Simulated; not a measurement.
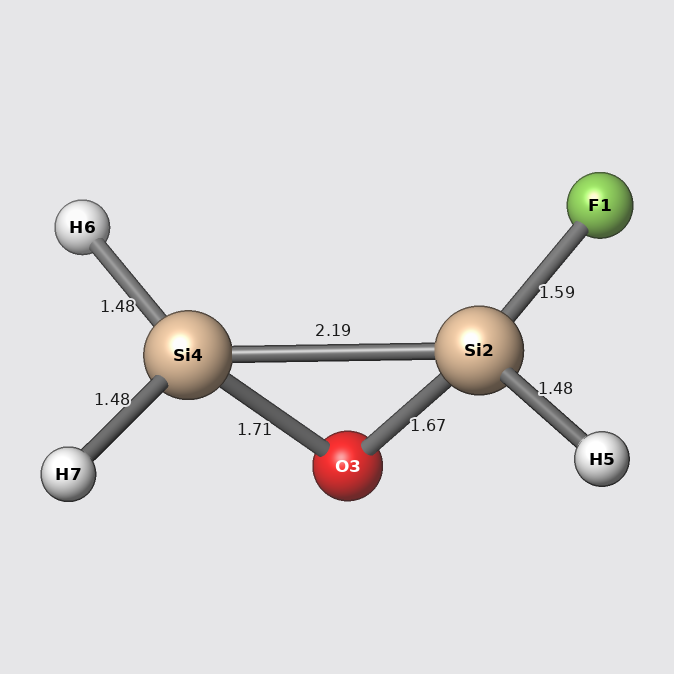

The numbers beside the sticks are distances in Å. Sticks don't show bond order. The geometry was computed by an optimisation with PBE0-D4/def2-TZVP. No frequency run is at hand to confirm it as a minimum.

Which of the marked bonds are single, double, triple or aromatic?

Answer. F1–Si2 single; Si2–O3 single; Si2–Si4 single; Si2–H5 single; O3–Si4 single; Si4–H6 single; Si4–H7 single.

Write the SMILES.

Answer. F[Si@@H]1O[SiH2]1

The PBE0-D4/def2-TZVP relaxation behind this (7 atoms in its input) took 28 s on 2 threads of Arm Neoverse V1. The host was shared, so the time is rough. The program was a development build.
